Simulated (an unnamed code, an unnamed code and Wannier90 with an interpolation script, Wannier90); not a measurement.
# BN (Qingsongite): quasiparticle bands by Wannier interpolation

Aim: the G0W0 bands of BN (Qingsongite) along the symmetry lines, with the gap off the mesh.

Calculated with the unnamed code; LDA, Wannier functions and G0W0, plane waves, PAW.

### Step 1. The starting structure

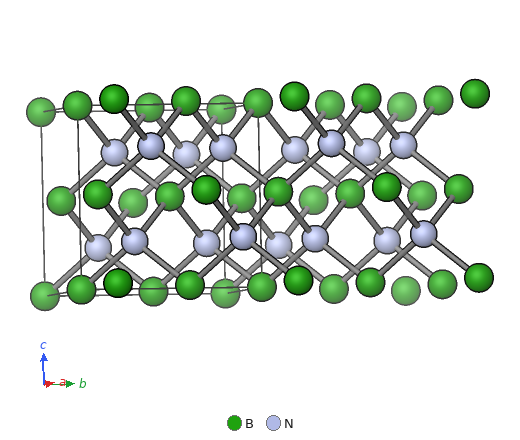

The cell as given, slightly off an axis (boron green, nitrogen light blue). 2×2×1 cells are drawn. This picture shows the conventional cell, with its axes. Bonds to atoms that aren't drawn are left out. Some periodic images of atoms are drawn too.

The cell and positions come from the Crystallography Open Database and are kept as given unless a step says otherwise. The default PAW set here is soft_2. Its files were made with PBE.

### Step 2. LDA bands

The cheap functional maps the bands first; the places of the edges decide which points the dearer methods must see.

This step: DFT, LDA, plane waves, PAW.

Contents of input.yaml:

```yaml
crystal:
  lattice:
    - [0.0, 1.8075, 1.8075]
    - [1.8075, 0.0, 1.8075]
    - [1.8075, 1.8075, 0.0]
  atoms:
    - { symbol: B, position: [0.0, 0.0, 0.0] }
    - { symbol: "N", position: [0.75, 0.75, 0.75] }
kpoints:
  mp_grid: { grid: [10, 10, 10] }
  band_path:
    path:
      - [[0.0, 0.0, 0.0], [-0.5, -0.5, 0.0], [-0.375, -0.375, 0.25]]
      - [[-0.375, 0.0, 0.375], [0.0, 0.0, 0.0], [0.0, 0.0, 0.5], [-0.5, -0.25, 0.25], [-0.5, -0.5, 0.0]]
    npoints: 10
hamiltonian:
  xc: lda
scf:
  occupations: { method: fermi_dirac, width: 0.02 }
  n_extra_bands: 30
output:
  eigenvalues: true
  fatbands: true
  write_density: true
  write_potential: true
  elf: true
  volumetric_format: npy
```

On the command line:

```console
dft run input.yaml --threads 12 --pin off --max-ram 22118MiB --backend cpu --events-out ev --progress --plain --runs-dir out
```

Numbers of over 12 decimals in the logs are rounded to 6 here.

What it wrote:

```text
scf.n_extra_bands = 30 over 4 filled bands (N_el = 8.0): the run solves 34 bands
Engine: dft, aarch64-unknown-linux-gnu
Pseudopotentials: kind: paw
Pseudopotential: B, paw, valence charge 3, recommended cutoff 420 eV (normal), B.paw
Pseudopotential: N, paw, valence charge 5, recommended cutoff 420 eV (normal), N.paw
Functional definition: SPW92
  exchange = slater_x
  correlation = pw_c
Crystal: 2 atoms, lattice volume = 11.810 Å³
Basis set: ecut = 420 eV, 259 PW (Γ)
Bands: 34, of which v1, the nominal top of the filled ones, is band 4 counted from 1 (3 counted from 0)
Symmetry: 24 space group operations
Space group: F-43m (ITA 216), of the structure as read, at distance tolerance 2.3e-5 Å
k-points: 47 of 1000 (time reversal used)
Non-local potential: B, projectors of the file, l = 0: 2, l = 1: 2, l = 2: 1
Non-local potential: N, projectors of the file, l = 0: 2, l = 1: 2, l = 2: 1
PAW form: soft (Blöchl's): semilocal exchange-correlation on the pseudo side does not see the compensation charge
PAW frozen core: B, regenerated for the run's functional, and the local potential with it (the file was generated under x = pbe(κ = 0.804, μ = 0.219515), c = pbe(β = 0.066725))
PAW frozen core: N, regenerated for the run's functional, and the local potential with it (the file was generated under x = pbe(κ = 0.804, μ = 0.219515), c = pbe(β = 0.066725))
PAW one-centre angular grid: B, 110 points (default); XC on 64 Gauss nodes
PAW one-centre angular grid: N, 110 points (default); XC on 64 Gauss nodes
Initial density: superposition of atomic densities (neutral atoms: chi_scale 0, normalization atom), corrected by the library's trained network
Initial wavefunctions: pseudopotential atomic-orbital guess
Functional: x = slater, c = lda
SCF iter   1: F=—  HF=-526.458351 eV  |F-HF|=—  |Δ(HF+E_count)|=         —  Δρ=7.25e-3  dr2=4.52e-3  ethr=1.77e-3  ⟨swp⟩=5.0  Hψ=5906  notcnv=0  defer=914
preconditioner: auto → none  [insulator: Δε(μ)=4.305 eV  Ē_g=61.237 eV  σ=0.020 eV  W_gap=1.00  n_scr=0 (ndim 8)  ℏωp=30.6 eV  f_vac=0.000  D(μ)=0.00/eV (n_scr^D=0)  ε∞_Penn≈1.2]
SCF iter   2: F=—  HF=-526.457034 eV  |F-HF|=—  |Δ(HF+E_count)|=   1.32e-3  Δρ=3.29e-3  dr2=8.51e-4  ethr=5.65e-5  ⟨swp⟩=1.0  Hψ=1974  notcnv=0  defer=1057
SCF iter   3: F=—  HF=-526.456775 eV  |F-HF|=—  |Δ(HF+E_count)|=   2.59e-4  Δρ=2.21e-4  dr2=1.86e-6  ethr=1.06e-5  ⟨swp⟩=1.6  Hψ=533  notcnv=0  defer=1057
SCF iter   4: F=—  HF=-526.456775 eV  |F-HF|=—  |Δ(HF+E_count)|=   3.40e-7  Δρ=4.15e-5  dr2=1.52e-7  ethr=2.33e-8  ⟨swp⟩=2.3  Hψ=658  notcnv=0  defer=1057
iter 5 did not close the SCF: its close was put off for the readings that it lacked (scf_convergence_deferred on its scf_iter line)
SCF iter   5: F=-526.456775 eV  HF=-526.456775 eV  |F-HF|=9.16e-10  |Δ(HF+E_count)|=   4.63e-8  Δρ=4.99e-6  dr2=1.50e-9  ethr=1.90e-9  ⟨swp⟩=1.5  Hψ=550  notcnv=0  defer=1057
SCF iter   6: F=-526.456775 eV  HF=-526.456775 eV  |F-HF|=4.25e-11  |Δ(HF+E_count)|=  1.31e-10  Δρ=8.64e-7  dr2=5.26e-11  ethr=1.87e-11  ⟨swp⟩=8.3  Hψ=9747  notcnv=0
SCF 1 converged in 6 iterations: F = -526.456775 eV  dr2 = 5.26e-11
[...]
NSCF: frozen V_eff on 62 k-points
SCF converged after 6 iterations
Free energy (F): -526.456775 eV
Harris-Foulkes:  -526.456775 eV  (|F-HF|=4.25e-11)
Internal energy: -526.456775 eV  (E = F + TS)
E sigma→0 (E₀):  -526.456775 eV
Fermi energy:    13.102926 eV
--- Per-component energies (eV) ---
  E_band       = 24.804287
  E_kinetic    = 185.143428
  E_local      = -176.546695  (includes V_loc(G=0)·N_el)
  E_nonlocal   = 58.496892
  E_hartree    = 48.600957
  E_xc         = -92.554137
  E_vxc        = -115.539498  (∫ρ·V_xc dr)
  E_paw        = -191.338547  (= ΣΔE_a)
  E_vpaw       = -23.951778  (= ΣTr[D̂ρ^β])
  E_aug_tail   = 0.000099  (compensation charges beyond the density's cutoff)
  E_ewald      = -358.384650
  E_core_change = 0.125878  (= ΣΔE_core)
  E_smearing   = -0.000000  (= −TS)
  E_closure    = 0.000000  (closes the sum)
  Σ components = -526.456775   (vs F -526.456775, Δ=0.00e0)
--- Band table (eV; the first three rows and the last of 47) ---
  k-point 0: bands = [-9.1515, 10.9225, 10.9225, 10.9225, 19.6195, 19.6195, 19.6195, 21.3340, ... 26 higher]
  k-point 1: bands = [-8.9074, 9.6649, 10.6676, 10.6676, 19.9179, 20.0027, 20.0027, 22.0896, ... 26 higher]
  k-point 2: bands = [-8.1880, 6.9623, 10.0943, 10.0943, 20.3458, 20.7948, 20.7948, 23.6677, ... 26 higher]
  k-point 46: bands = [-3.1951, 3.0652, 4.3152, 4.5004, 19.5518, 23.8293, 24.9305, 26.8060, ... 26 higher]
```

It took 0.68 s on 12 threads of Arm Neoverse V2, shared host; peak memory 0.33 GiB.

Numbers from this step:

```yaml
filled_bands: 4
gap: 4.361 eV
valence_top_at: Γ
conduction_bottom_at: X
least_direct_gap: 8.697 eV
```

The gap is indirect, with the least direct gap 4.34 eV higher.

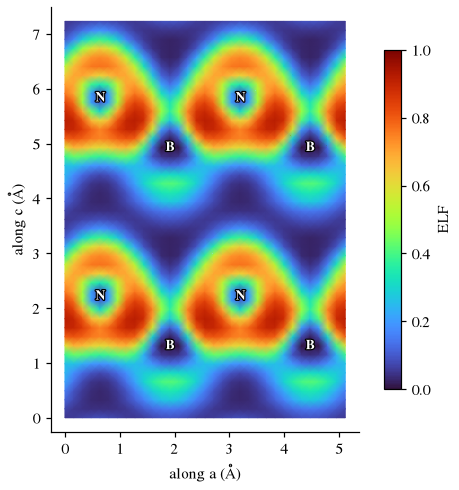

ELF in the ac plane of a cell with a along [110], b along [-110] and c along [001] of the cube at fractional y = 0.000, with atoms of B and N within 0.2 Å of it. It is the smooth field of the valence electrons, not physical close to the nuclei. The map starts off the cell's origin, so that atoms lie inside it.

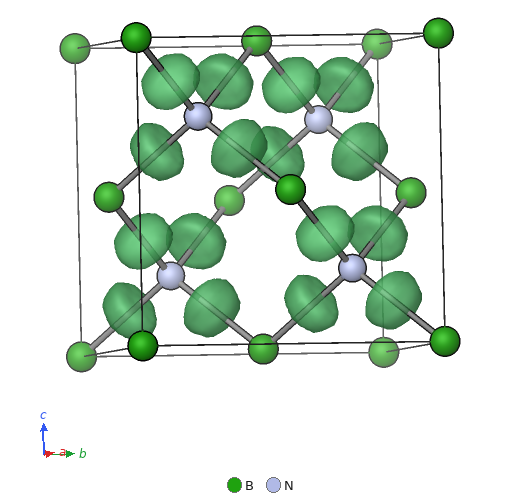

Surface of ELF = 0.83. Bonds to atoms that aren't drawn are left out.

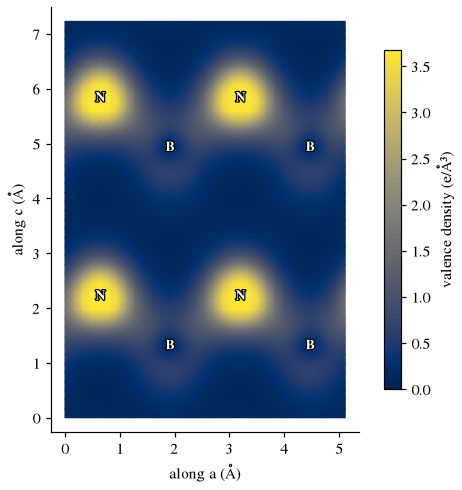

Valence density in the ac plane of a cell with a along [110], b along [-110] and c along [001] of the cube at fractional y = 0.000, with atoms of B and N within 0.2 Å of it. It is the smooth field of the valence electrons, not physical close to the nuclei. The map starts off the cell's origin, so that atoms lie inside it.

### Step 3. Overlaps and projections on 10×10×10

This step: overlaps and projections of LDA states for Wannier90, plane waves, PAW.

input.yaml, the sections that differ from step 2:

```yaml
kpoints:
  mp_grid: { grid: [10, 10, 10] }
scf:
  occupations: { method: fixed }
  n_extra_bands: 30
output:
  wannier:
    kmesh: [10, 10, 10]
    projections:
      - { species: B, l: s, shell: 2 }
      - { species: B, l: p, shell: 2 }
      - { species: "N", l: p, shell: 2 }
    minimise: false
    seedname: w
    disentanglement: { window: [0.07, 31.92], frozen_window: [0.07, 18.28] }
# crystal, hamiltonian: as in step 2
```

What it wrote:

```text
[...]
Crystal: 2 atoms, lattice volume = 11.810 Å³
Basis set: ecut = 420 eV, 259 PW (Γ)
Bands: 34, of which v1, the nominal top of the filled ones, is band 4 counted from 1 (3 counted from 0)
Symmetry: 24 space group operations
[...]
k-points: 47 of 1000 (time reversal used)
[...]
Fermi energy:    10.922515 eV
[...]
--- Band table (eV; the first three rows and the last of 47) ---
  k-point 0: bands = [-9.1515, 10.9225, 10.9225, 10.9225, 19.6195, 19.6195, 19.6195, 21.3340, ... 26 higher]
  k-point 1: bands = [-8.9074, 9.6649, 10.6676, 10.6676, 19.9179, 20.0027, 20.0027, 22.0896, ... 26 higher]
  k-point 2: bands = [-8.1880, 6.9623, 10.0943, 10.0943, 20.3459, 20.7948, 20.7948, 23.6677, ... 26 higher]
  k-point 46: bands = [-3.1951, 3.0653, 4.3152, 4.5004, 19.5518, 23.8293, 24.9305, 26.8060, ... 26 higher]
[key lines of the parts left out:]
SCF converged after 6 iterations
Free energy (F): -526.456775 eV
```

The job ended after 0.82 s (12 threads; peak memory 0.47 GiB; 4.5 s of CPU time).

(Part 1 of 3 ends here.)

[Paths, hosts, dates, memory and timing lines, banners, echoed tables and standing remarks are left out of the program output.]

[Logs are printed without paths, hosts, clocks, repeated set-up lines and the standing remarks that a program may print on its own settings, such as how far it seeks lower states.]

[Runs of the session that timed out or met a known fault of the program may be left out.]

[Hosts, paths, dates, database ids (printed as entryN), source tags and the programs' standing remarks are cut or masked in the printed files.]
